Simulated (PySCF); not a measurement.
```xyz
5
charge -1, multiplicity 1
As    0.2635    0.2134   -0.0326
F     1.0571   -0.8536    1.3237
F    -1.1694    0.2799    1.0168
F    -0.8152    1.0495   -1.3536
F    -0.1093   -1.3154   -0.8587
```

The computed structure is the end point of a PBE0/def2-SVPD optimisation.

Work out the structure from the coordinates.

The species is AsF₄⁻. This geometry has C2v symmetry. Coordination: 1 As see-saw.

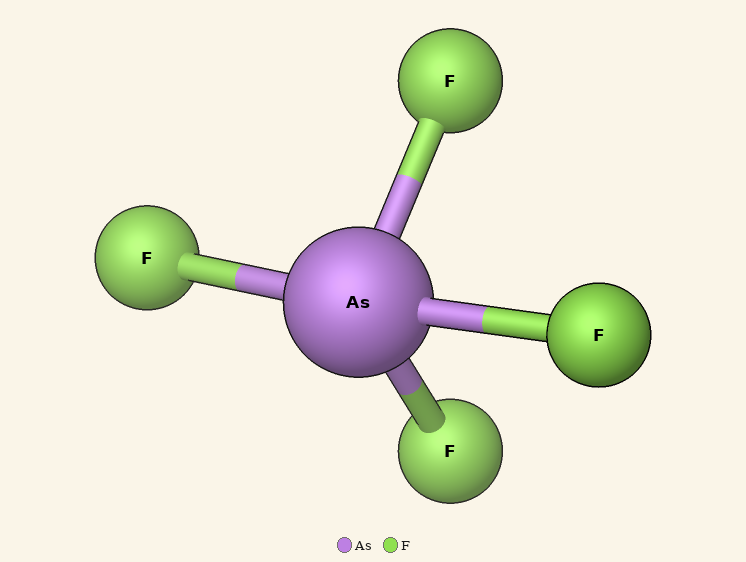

Run time: the run behind this (5 atoms in its input) took 41 s on 4 threads (processor not recorded).
